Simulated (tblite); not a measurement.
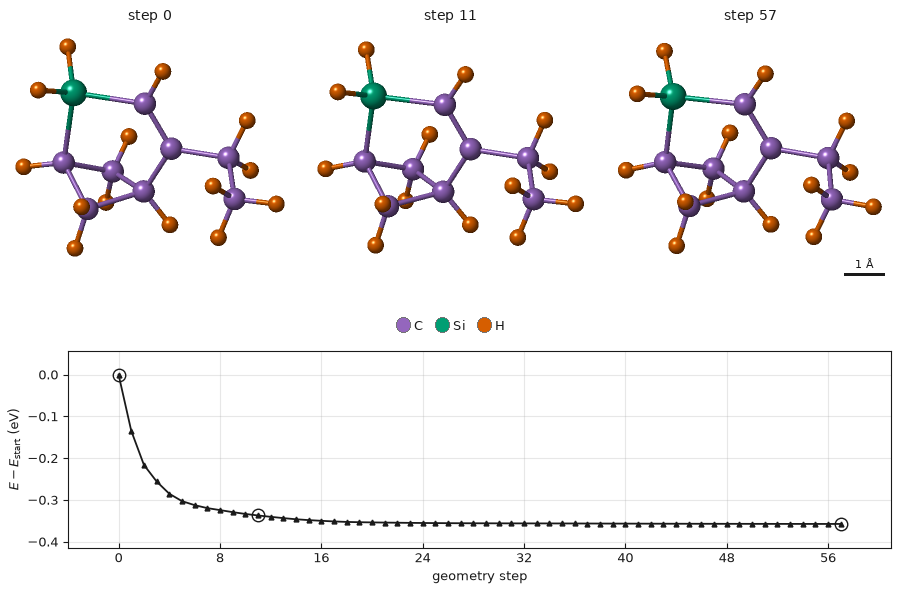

Frames of a relaxation of C$_{8}$H$_{14}$Si, marked on the history of the run. A ball-and-stick model, seen from a free direction.

Level of theory: tblite 0.8.0, GFN2-xTB geometry optimisation, gas phase. 

### Describe the path.

An H atom moves most after the best rigid fit: 0.17 Å. Largest moves by element: H 0.17 Å, Si 0.10 Å, C 0.10 Å. Among the contacts that change: C–Si 2.033 → 1.898 Å, C–C 1.571 → 1.536 Å, H–Si 1.486 → 1.467 Å, C–H 1.078 → 1.094 Å. Bond angles that change, for instance: Si–C–H 114.9° → 121.5°, Si–C–H 112.4° → 116.7°, C–C–C 115.9° → 111.6°. The energy falls by 0.357 eV in 57 geometry steps. The run took 1.6 s on 1 thread of Intel(R) Xeon(R) Processor @ 2.50GHz (shared host). From step 0 to 11: an H atom moves most (0.10 Å), energy −0.337 eV. From step 11 to 57: an H atom moves most (0.10 Å), energy −0.020 eV.
